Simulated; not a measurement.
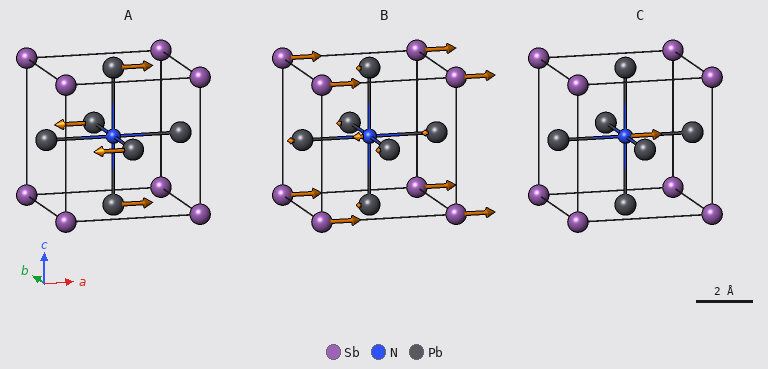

Three optical modes of a crystal of SbPb₃N (a generated structure) at a fixed volume at the zone centre, in no order (one member of each degenerate set). Displacements are drawn as orange arrows; their common scale and sign are arbitrary. A ball-and-stick model of the cell of the calculation, seen slightly off an axis.

Computed with DFT PBE+D3(BJ), scalar-relativistic, plane waves, PAW. Settings: plane-wave cutoff 420 eV; k-point mesh 8 × 8 × 8; occupations fermi dirac; smearing width 0.15 eV; no spin polarisation.

The frequencies depend somewhat on the k-mesh and the smearing.

### Order them from the lowest to the highest frequency (imaginary ones first).

C (108i cm⁻¹), A (31 cm⁻¹), B (48 cm⁻¹). C, T₁u: The Sb and Pb atoms hardly move; the N sublattice moves as a whole against them, along a; it stretches the shortest N–Pb bonds (2.50 Å); the kinetic energy is shared as N 95 %, Pb 5 %. A, T₂u: The Sb and N atoms stay at rest; all motion is along a; atoms of one kind move against one another, with no net shift of their sublattice; the N–Pb bond lengths don't change to first order, so for these it is a bending, tilting or sliding motion. B, T₁u: The Sb sublattice moves against the N and Pb sublattices, along a; the kinetic energy is shared as Sb 84 %, Pb 15 %, N 1 %. The crystal is metallic in this run.

Timing: the PBE+D3(BJ) phonon run behind this took 2.3 min on 2 threads of Intel Xeon 6975P-C (Granite Rapids), with a peak memory of 2.2 GiB. Launch command: `dft run input.yaml --threads 2 --pin off --max-ram 5120MiB --backend cpu --events-out ev --progress --plain --runs-dir out`. The host was shared, and the program was a development build.
